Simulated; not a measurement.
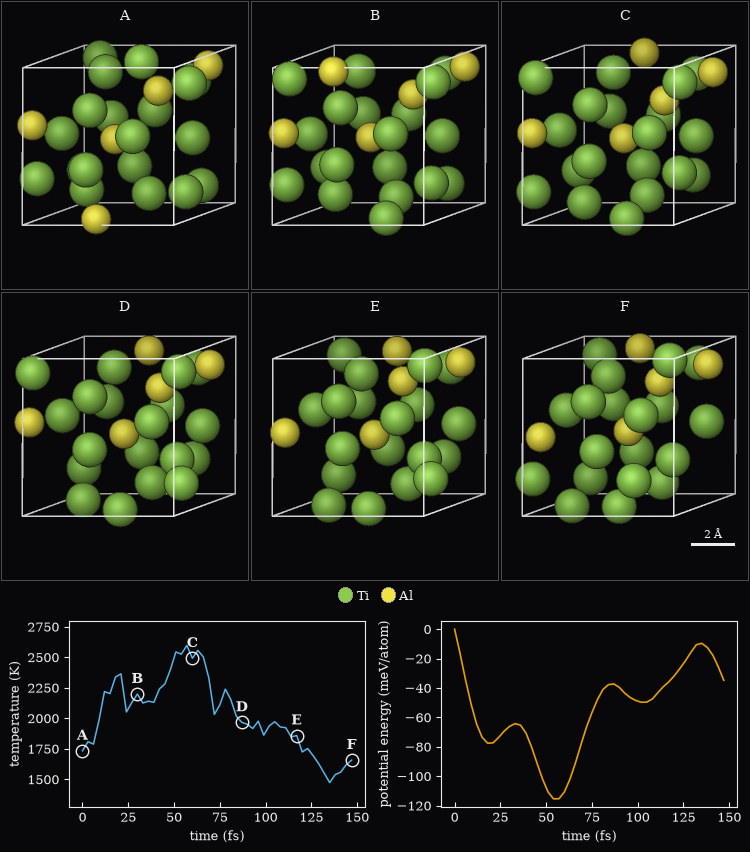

First-principles dynamics of an amorphous cell of composition Ti₁₉Al₅ (24 atoms in the cell), 147 fs long. It starts from the last geometry of an earlier run, with fresh velocities. Frames (A at 0 fs, B at 30 fs, C at 60 fs, D at 87 fs, E at 117 fs, F at 147 fs) and the history of the run. Style: spheres-only. Shown: the simulation cell, slightly off an axis. Atoms that leave the cell re-enter on the other side.

Computed with an electronic-structure code, DFT PBE, scalar-relativistic, plane waves, PAW. Set-up: plane-wave cutoff 420 eV; k-point mesh 1 × 1 × 1; Fermi-Dirac smearing 0.156 eV; volume 1.05 times that of the reference cell; set temperature 1810 K; time step 3 fs.

### Describe the run.

Root-mean-square distances from the starting positions over the second half, with the common drift of all atoms taken out: Al 0.78 Å, Ti 0.77 Å. Against the typical shortest distance between atoms in the first frame, about 2.5 Å these are large excursions, but over 147 fs one can't yet tell strong vibration from the start of diffusion. Over the second half the temperature averages 1835 K (spread ±201 K). The temperature is still falling (2396 K in the second quarter, 1659 K in the last), so the run isn't equilibrated. The potential energy still changes at the end, so equilibrium isn't shown. The potential energy in the second half lies on average 34.8 meV per atom below the first frame. The mean pressure there is 1.7 GPa.

Limits of the set-up: the k-point mesh may be coarse for a cell with partly filled bands; the periodic images lie only 7.4 Å apart, so the values are limited by the cell's size.

The PBE dynamics run behind this (24 atoms in its input) needed 5.5 min of wall time on 2 threads of Intel Xeon at 2.5 GHz (Skylake/Cascade Lake), with a peak memory of 0.72 GiB. The command was `dft run input.yaml --threads 2 --pin off --max-ram 5120MiB --backend cpu --events-out ev --progress --plain --runs-dir out`. The host was shared, and the program was a development build.
